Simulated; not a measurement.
# Gate voltage at the highest density: In2Se2 monolayer

A layer charged from two gates alike needs a voltage that grows with the carrier density; the slope is e over the total capacitance.

**Method.** Plane waves with PAW datasets (the program's set soft_2), PBE-D3(BJ); isolated slab, charged sheets 4 Å from the outer atoms behind model barriers, atoms held, Fermi-Dirac smearing of 0.02585 eV. The voltage is that of the gates (their mean) against the layer's Fermi level, from the uncharged case, which has a gap of 1.65 eV.

| run | added electrons (10¹³ per cm²) | gate voltage (V) |
| --- | --- | --- |
| run 1 | −1.00 | −1.08 |
| run 2 | −2.00 | −1.36 |
| run 3 | −4.00 | −1.91 |
| run 4 | −7.00 | −2.72 |
| run 5 | −11.00 | ? |

Q: Estimate the withheld value from the rows shown.

A least-squares line through the 4 rows shown has slope 0.2731 and intercept −0.8116; no row lies more than 0.01 V off it. The capacitance is 1.602/0.2731 = 5.87 µF/cm², against 4.43 µF/cm² for plates 4 Å apart in vacuum on both sides; it is the larger, as where the added charge has its centre outside the outer atoms (not examined here). The intercept is mostly the shift of the Fermi level from inside the gap to the band edge. At −11.00 it gives 0.2731 × (−11.00) + (−0.8116) = −3.82 V, beyond the rows fitted. Rounding and scatter of the rows alone allow about ±0.015 V there.

The run itself gives −3.81 V: a miss of +0.01 V, or 0.3 % of the value. The line holds within the rounding of the rows.

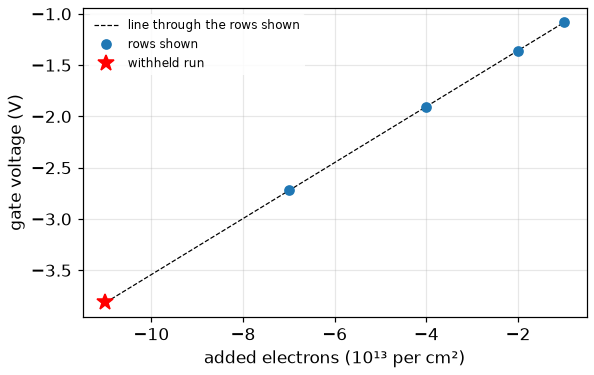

The fit and the withheld run.

**Limits.** The gates are model sheets, not atoms, and low densities sample few k-points.

Measured cost of this study's runs, whether or not they are used above (PBE-D3(BJ), InSe, 4 atoms, cutoff 420 eV), all on 8 threads of Arm Neoverse V2, shared host:

| run | charge | k-mesh | wall time |
| --- | --- | --- | --- |
| cell relaxation | 0 | 12×12×1 | 27 s |
| SCF, bands and DOS | 0 | 42×42×1 | 52 s |
| SCF | +0.014042 | 42×42×1 | 51 s |
| SCF | +0.028086 | 42×42×1 | 51 s |
| SCF | +0.056172 | 42×42×1 | 56 s |
| SCF | +0.0983 | 42×42×1 | 56 s |
| SCF | +0.154472 | 42×42×1 | 59 s |
| SCF, bands and DOS | -0.028086 | 42×42×1 | 57 s |
| SCF, bands and DOS | -0.084258 | 42×42×1 | 56 s |
| relaxation of atoms | -0.084258 | 18×18×1 | 36 s |
| relaxation of atoms | -0.028086 | 18×18×1 | 38 s |
